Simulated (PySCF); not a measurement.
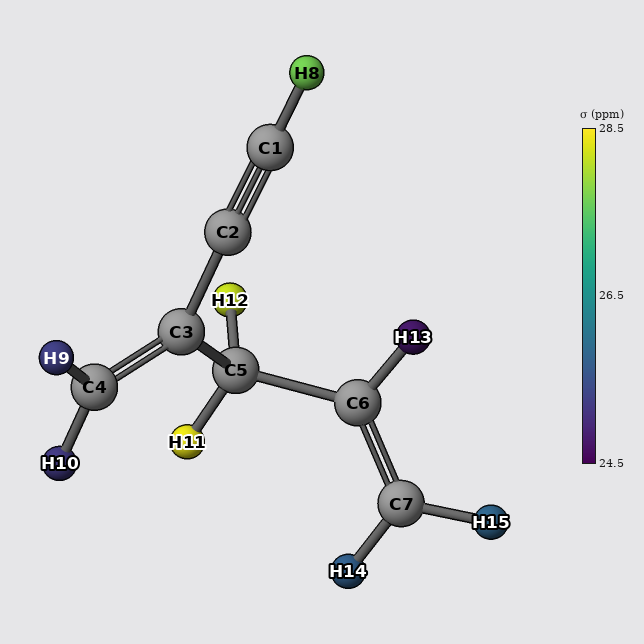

Atoms are coloured by their isotropic NMR shieldings (H only, the others grey). The geometry was computed by an optimisation with PBE0-D3(BJ)/def2-SVP. No frequency run is at hand to confirm it as a minimum. Properties computed with GIAO PBE0/pcSseg-1 NMR shielding, non-relativistic, IEF-PCM dimethylsulfoxide (PySCF 2.14.0).

Give the isotropic NMR shieldings of the H atoms atom by atom.

```csv
atom,σ (ppm)
H8,27.67
H9,25.27
H10,25.20
H11,28.37
H12,28.16
H13,24.78
H14,25.72
H15,25.83
```

Cost: the PBE0/pcSseg-1 NMR shielding run behind this (15 atoms in its input) took 54 s (wall time) on one thread (processor not recorded).
